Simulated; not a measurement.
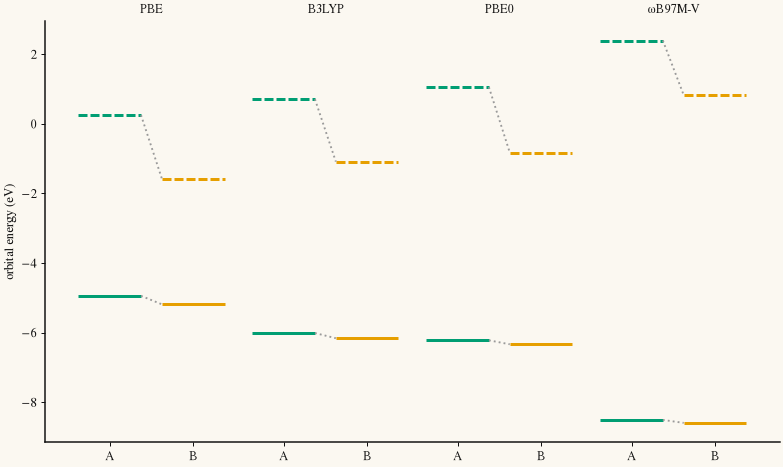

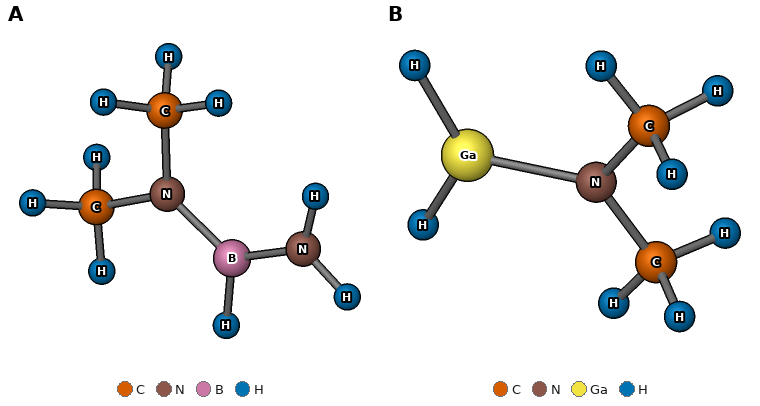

One change: A, C₂H₉BN₂ (SMILES CN(C)BN), becomes B, C₂H₈GaN (SMILES C[N](C)[GaH2]). BNH₃ (bound through B) on N is replaced by GaH₂. HOMO (solid) and LUMO (dashed) computed in def2-TZVPP at PBE0-D4/def2-TZVP geometries, both minima by their frequencies, gas phase. Empty levels above zero depend strongly on the basis.

What does the change do to HOMO and LUMO?

Answer. PBE: the HOMO falls by 0.24 eV, the LUMO falls by 1.83 eV, and the separation goes from 5.19 to 3.61 eV. B3LYP: the HOMO falls by 0.15 eV, the LUMO falls by 1.79 eV, and the separation goes from 6.72 to 5.08 eV. PBE0: the HOMO falls by 0.11 eV, the LUMO falls by 1.88 eV, and the separation goes from 7.28 to 5.51 eV. ωB97M-V: the HOMO falls by 0.08 eV, the LUMO falls by 1.57 eV, and the separation goes from 10.90 to 9.42 eV.

Do the functionals agree on the effect?

Answer. They agree on the direction for both levels; the HOMO shift lies between −0.24 and −0.08 eV and the LUMO shift between −1.88 and −1.57 eV, while the separations themselves differ by up to 5.8 eV between functionals.

Known limits of this run: one conformer of each flexible molecule.
